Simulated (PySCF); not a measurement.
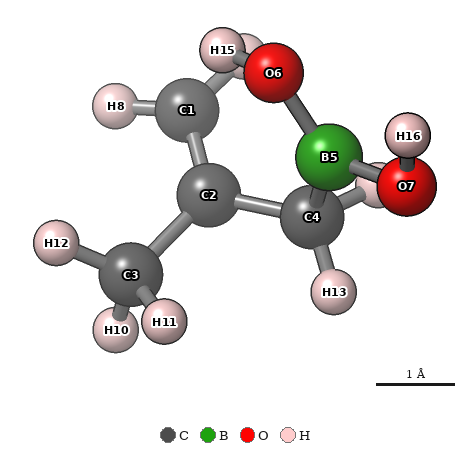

Figure 1. The input geometry (ball-and-stick view, seen at a tilt; atoms are numbered from 1 in the order of the input).

NMR shielding calculation, with input and output: C4H9BO2

C4H9BO2, SMILES C=C(C)CB(O)O, computed with GIAO PBE0/pcSseg-1 NMR shielding, non-relativistic, gas phase (PySCF 2.14.0).

The geometry comes from this level: GFN2-xTB, MD frame at 250 fs, 400 K. It belongs to a series of runs on one base structure; here: MD frame at 250 fs, 400 K. Figures and captions count atoms from 1; the log counts them from 0 in places.

### The input
```
{"job": {"kind": "nmr", "xc": "PBE0", "basis": "pcSseg-1", "pop": false}, "charge": 0, "multiplicity": 1}
C     -0.878200     1.628500     0.430700
C     -1.159100     0.353700     0.233100
C     -2.201900    -0.432800     0.981400
C     -0.369100    -0.516800    -0.644600
B      0.927200    -1.040000     0.096900
O      1.447600    -0.407700     1.161800
O      1.590100    -2.079600    -0.413700
H     -1.531700     2.151000     0.992100
H     -0.187500     2.220500    -0.167400
H     -3.179600    -0.284800     0.525100
H     -2.005800    -1.504700     0.867000
H     -2.289000    -0.193300     2.046600
H     -0.819000    -1.317700    -1.077400
H      0.112000    -0.017800    -1.507200
H      1.005200     0.363800     1.472000
H      2.381500    -2.154900     0.122300
```

The first line tells a small driver script what to run in PySCF; the rest is the geometry in Å.

Hardware: 1 CPU thread, shared host.

Launched with:
```bash
OMP_NUM_THREADS=1 python <driver script> task.json out
```

### What the program printed
```
coarse grid: 13184 points
cycle   1  E = -332.5850406058  dE =  1.071e+00  |g| = 9.007e-01  |ddm| = 3.484e+00
cycle   2  E = -332.5013698833  dE =  8.367e-02  |g| = 1.154e+00  |ddm| = 1.356e+00
cycle   3  E = -332.7376793471  dE = -2.363e-01  |g| = 9.635e-02  |ddm| = 7.902e-01
cycle   4  E = -332.7395601484  dE = -1.881e-03  |g| = 2.930e-02  |ddm| = 9.886e-02
cycle   5  E = -332.7397462821  dE = -1.861e-04  |g| = 1.096e-02  |ddm| = 3.277e-02
cycle   6  E = -332.7397718742  dE = -2.559e-05  |g| = 3.693e-03  |ddm| = 1.110e-02
cycle   7  E = -332.7397751998  dE = -3.326e-06  |g| = 4.815e-04  |ddm| = 3.381e-03
final grid: 126808 points
cycle   8  E = -332.8001232139  dE = -4.956e-05  |g| = 9.759e-03  |ddm| = 3.317e-02
cycle   9  E = -332.8001105974  dE =  1.262e-05  |g| = 1.277e-02  |ddm| = 1.661e-02
cycle  10  E = -332.8001437925  dE = -3.320e-05  |g| = 1.247e-03  |ddm| = 9.544e-03
cycle  11  E = -332.8001441141  dE = -3.216e-07  |g| = 2.671e-04  |ddm| = 1.068e-03
cycle  12  E = -332.8001441274  dE = -1.325e-08  |g| = 1.443e-04  |ddm| = 3.193e-04
cycle  13  E = -332.8001441323  dE = -4.933e-09  |g| = 1.785e-05  |ddm| = 1.289e-04
cycle  14  E = -332.8001441324  dE = -6.958e-11  |g| = 4.760e-06  |ddm| = 2.317e-05
```

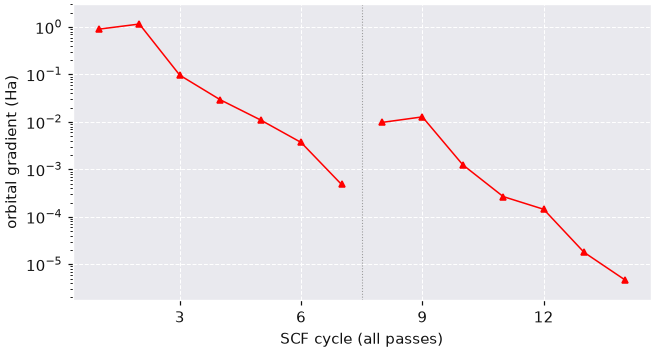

Figure 2. Convergence of the self-consistent field: orbital gradient against the SCF cycle. The dotted line marks the change from a coarse to the final integration grid. The first 7 cycles use a coarse grid, the final grid takes over at cycle 8, and the field converges after 14 cycles in all.

```
converged SCF energy = -332.8001441324

GIAO shielding tensors (ppm)
atom      isotropic    diamagn.    paramagn.     s11        s22        s33       span
  0 C       80.915     252.993    -172.078    -25.169    106.602    161.314    186.483
  1 C       28.569     262.697    -234.128    -97.926     14.751    168.882    266.808
  2 C      161.383     246.313     -84.930    138.742    155.351    190.057     51.314
  3 C      158.812     256.440     -97.628    136.713    149.416    190.306     53.593
  4 B       72.080     197.633    -125.554     51.789     66.172     98.279     46.490
  5 O      214.885     391.468    -176.583     88.700    249.745    306.210    217.510
  6 O      223.855     385.724    -161.869    118.817    265.750    286.998    168.181
  7 H       28.206      33.280      -5.075     24.535     27.046     33.036      8.501
  8 H       26.621      32.476      -5.854     23.241     25.393     31.231      7.990
  9 H       29.403      27.683       1.720     25.881     26.973     35.354      9.473
 10 H       30.135      30.250      -0.115     25.809     30.951     33.644      7.835
 11 H       29.578      28.874       0.704     25.939     27.614     35.180      9.241
 12 H       31.732      35.699      -3.967     28.321     31.265     35.610      7.289
 13 H       29.872      33.469      -3.596     25.881     28.440     35.296      9.415
 14 H       26.606      35.344      -8.738     18.378     26.185     35.255     16.877
 15 H       27.641      30.247      -2.606     20.972     24.663     37.288     16.316
```

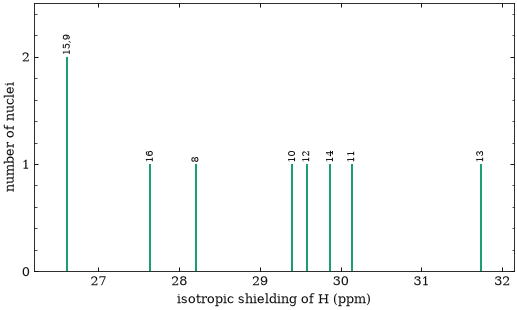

Figure 3. Isotropic shieldings of the hydrogen nuclei in this fixed geometry, labelled by atom number; shielding grows to the right, so chemical shift grows to the left. The least shielded is H15 (26.6 ppm), the most shielded H13 (31.7 ppm).

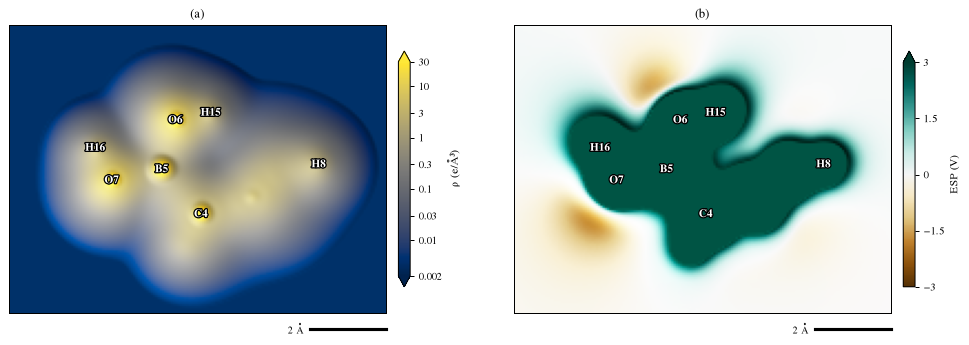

Figure 4. (a) total electron density; (b) molecular electrostatic potential on the plane of atoms O6, B5 and O7. The section cuts through C, B, O and H sites. B–O (1.33 Å): ρ is about 2.3 e/Å³ halfway.

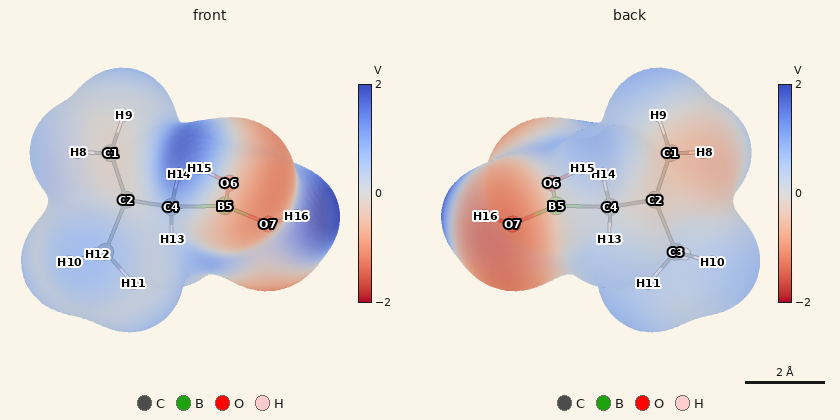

Figure 5. The electrostatic potential painted on the density surface at 0.002 e/bohr³, seen at a tilt and from behind; red is negative and blue positive. A positive charge is drawn to the negative regions and a negative charge to the positive ones.

### Summary

| quantity | value |
| --- | --- |
| outcome | converged |
| total energy | −332.800144 hartree |
| HOMO | −7.11 eV |
| LUMO | 0.21 eV |
| dipole moment | 0.98 D |
| isotropic shielding, C | 28.6 to 161.4 ppm |
| isotropic shielding, B | 72.1 ppm |
| isotropic shielding, O | 214.9 to 223.9 ppm |
| isotropic shielding, H | 26.6 to 31.7 ppm |
| wall time | 56 s |
| peak memory | 0.74 GiB |

Hardware used: one thread of Intel Xeon at 2.5 GHz. The machine was shared with other jobs.
